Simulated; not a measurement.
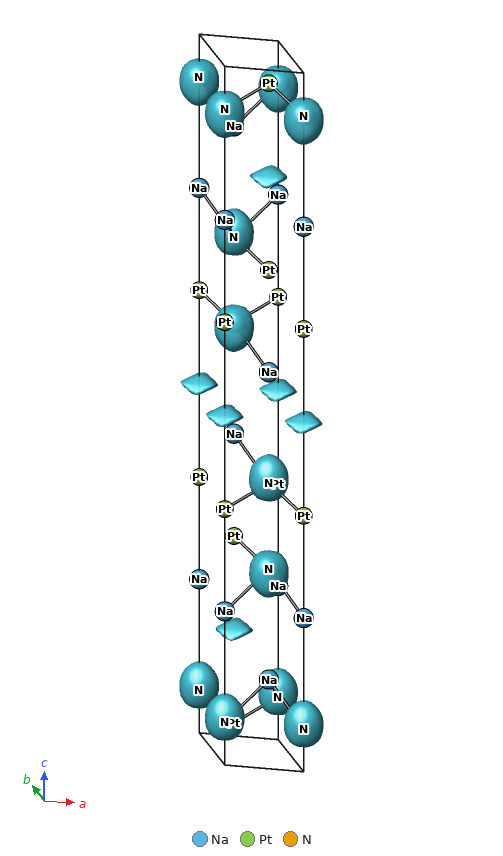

The picture shows: NaPtN. Isosurface of the electron localisation function at 0.7 (cyan), seen at an oblique angle. Core shells and regions of very low density are left out. Sticks mark near contacts.

Space group R-3m; a cell that goes back to a database of computed crystals (as listed there, or changed since), not necessarily the ambient phase; started from the YOF-166 prototype, which need not be the ambient phase.

Level of theory: DFT, PBEsol, plane waves, PAW.

In a PAW calculation such maps are meaningful between the atoms, not at the nuclei.

**Where are the electrons localised?**

The surface consists of six regions wrapped around N (the valence shell of each) and three pockets between the atoms, centred on no nucleus (multi-centre or interstitial), counted in one cell of 18 atoms. Regions shared between cells count once.

Values along some short contacts:
Pt–N (2.05 Å): the ELF peaks at about 0.80 in the valence shell of N, 0.6 Å from its nucleus, and is about 0.30 at the midpoint. Na–N (2.44 Å): the ELF peaks at about 0.85 in the valence shell of N, 0.6 Å from its nucleus, and is about 0.15 at the midpoint (a largely ionic contact).

Time and hardware: the PBEsol relaxation behind this (6 atoms in its input) took 1.8 min of wall time on 2 threads of Arm Neoverse V2, with a peak memory of 0.44 GiB. Command: `dft run input.yaml --threads 2 --pin off --max-ram 2211MiB --backend cpu --events-out ev --progress --plain --runs-dir out`. The host was shared, and the program was a development build.
